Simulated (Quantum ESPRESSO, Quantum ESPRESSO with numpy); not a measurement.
## CdF2 (invented, CdI2 type): |S| of electrons against n = N_ionised, fitted and tested on a withheld row

System: CdF2 (invented, CdI2 type), 1 Cd and 2 F in the cell, space group P-3m1. Cell as run: a = 3.547, b = 3.547, c = 4.636 Å, angles 90.0, 90.0, 120.0°, 3 atoms. From the study “What limits the mobility in CdF2 (invented, CdI2 type)”.

Method: DFT PBE, scalar-relativistic, plane waves, GBRV ultrasoft pseudopotentials (Quantum ESPRESSO 7.5). Settings shared by all rows: cutoff 45 Ry, fixed occupations. The relaxation-time mobilities include in-scattering, computed again from the inputs after a first pass without it. The continuum model cannot tell whether a carrier traps itself on a few atoms, as holes do in many halides and oxides. Two models stand side by side: the polaron model dresses the carrier and counts polar modes alone, while the relaxation-time model keeps the bare mass and adds acoustic and impurity scattering, so their mobilities need not agree. Hellwarth's formula also reads low where kT is well under the phonon energy, by about 3kT/2ħω. These are closed-form models on parabolic, isotropic bands, good for trends.

Parabolic valleys; elastic rates added, polar scattering with in-scattering (Rode's ladder).

Results; the value marked ? is withheld:

| n = N_ionised (cm⁻³) | \|S\| of electrons (μV/K) |
| --- | --- |
| 1.000e15 | 959 |
| 1.000e16 | ? |
| 1.000e17 | 568 |
| 1.000e18 | 382 |
| 1.000e19 | 203 |
| 1.000e20 | 73 |

Choose a law, fit it, and give the withheld |S| of electrons (n = N_ionised = 1.000e16 cm⁻³).

**Law.** For a non-degenerate semiconductor the Seebeck coefficient moves by (k/e) ln 10 = 198 μV/K for each decade of carriers, a straight line in log10 n. Only rows with |S| over 200 μV/K (a picked bound, near the onset of degeneracy) and past any maximum of |S| are used. In symbols, S = c0 + c1 log10 n, with |S| of electrons in μV/K.

**Fit.** Least squares on 4 rows: the means are 17.25 for log10 n and 528 for the value; the sums about the means are Sxx = 8.75 and Sxy = -1658. So c1 = Sxy/Sxx = -189.49 and c0 = 528 − c1 × 17.25 = 3796.63.

| n = N_ionised (cm⁻³) | log10 n | computed | fit | computed − fit |
| --- | --- | --- | --- | --- |
| 1.000e15 | 15 | 959 | 954.3 | 4.7 |
| 1.000e17 | 17 | 568 | 575.3 | -7.3 |
| 1.000e18 | 18 | 382 | 385.8 | -3.8 |
| 1.000e19 | 19 | 203 | 196.3 | 6.7 |

The slope is -189 μV/K a decade, 96 % of the non-degenerate 198.

**Prediction.** At n = N_ionised = 1.000e16 cm⁻³, log10 n = 16, so the law predicts 764.8 μV/K. The computed value is 761 μV/K, 3.8 below the prediction (0.5 % of it). The row lies between fitted rows, so this is an interpolation. The miss is smaller than the rms residual of the fit, 5.8.

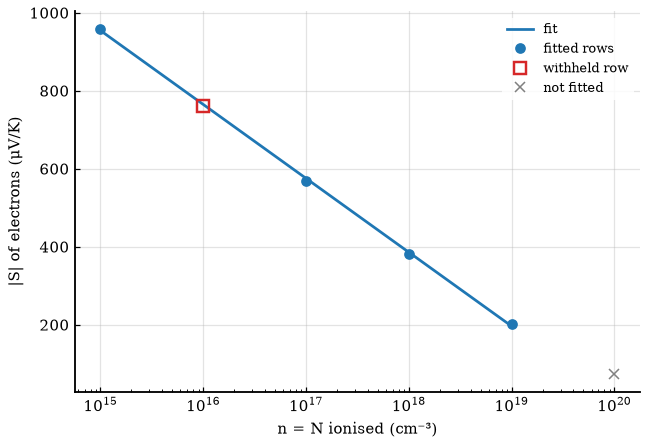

The rows, the fitted law and the withheld row.

Wall times in the study that this comes from, which may hold more runs than are used here (PBE, CdF2, 3 atoms, cutoff 45 Ry), on shared hosts:

| program | run | k-mesh | dense mesh | hardware | runs | wall time |
| --- | --- | --- | --- | --- | --- | --- |
| Quantum ESPRESSO's pw.x | SCF | 6×6×4 | – | 4 MPI ranks of Arm Neoverse V1 | 1 | 3.7 s |
| Quantum ESPRESSO's pw.x | cell relaxation | 9×9×4 | – | 4 MPI ranks of Arm Neoverse V1 | 1 | 95 s |
| Quantum ESPRESSO's pw.x | SCF | 9×9×4 | – | 4 MPI ranks of Arm Neoverse V1 | 1 | 7.9 s |
| Quantum ESPRESSO's pw.x | states at fixed density | 18×18×10 | 18×18×10 | 4 MPI ranks of Arm Neoverse V1 | 1 | 45 s |
| Quantum ESPRESSO's pw.x | bands at fixed density | – | – | 4 MPI ranks of Arm Neoverse V1 | 8 | 1.3 to 20 s each |
| Quantum ESPRESSO's pw.x | relaxation of atoms | 6×6×4 | – | 4 MPI ranks of Arm Neoverse V1 | 6 | 18 to 32 s each |
| Quantum ESPRESSO's ph.x | phonons by linear response | 9×9×4 | – | 4 MPI ranks of Arm Neoverse V1 | 1 | 2.9 min |
| Quantum ESPRESSO's dynmat.x | zone-centre modes, IR and Raman | 9×9×4 | – | 1 thread of Arm Neoverse V1 | 3 | 0.45 to 0.46 s each |

Each time is that of one step. Some steps read the files of earlier runs, which need not all be listed here.

[Hosts, paths, dates, database ids (printed as entryN), source tags and the programs' standing remarks are cut or masked in the printed files.]
